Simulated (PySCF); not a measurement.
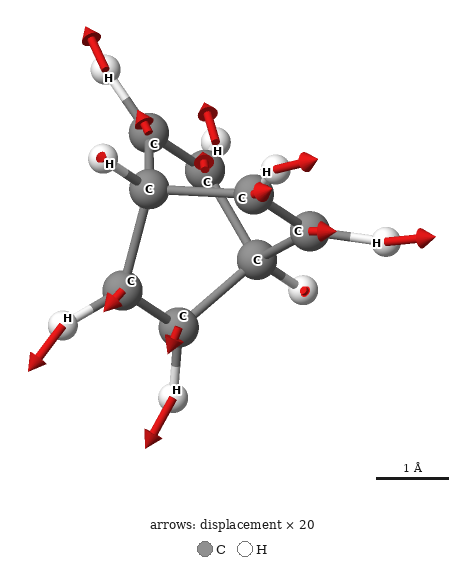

A relaxation of C8H8. The starting structure is drawn; red arrows show the displacements, magnified 20 times. The two geometries are superimposed by the best rigid fit.

Style: ball-and-stick. Shown from a free direction.

The start comes from GFN2-xTB.

The calculation used PBE0-D3(BJ)/def2-SVP geometry optimisation, gas phase (PySCF 2.14.0, density-fitted response routines). 

**Which element moves most?**

Hydrogen: up to 0.041 Å, against 0.021 Å for carbon.

**Describe the change and its energy.**

The energy falls by 0.079 eV in 3 geometry steps. The largest moves after the best rigid fit, 0.041 Å, are those of H atoms. By element the largest moves are H 0.041 Å, C 0.021 Å. Near-neighbour distances that change, for instance: C–H 1.075 → 1.091 Å, C–C 1.516 → 1.532 Å, C–C 1.321 → 1.331 Å. The run took about 90 core-seconds on a shared host.
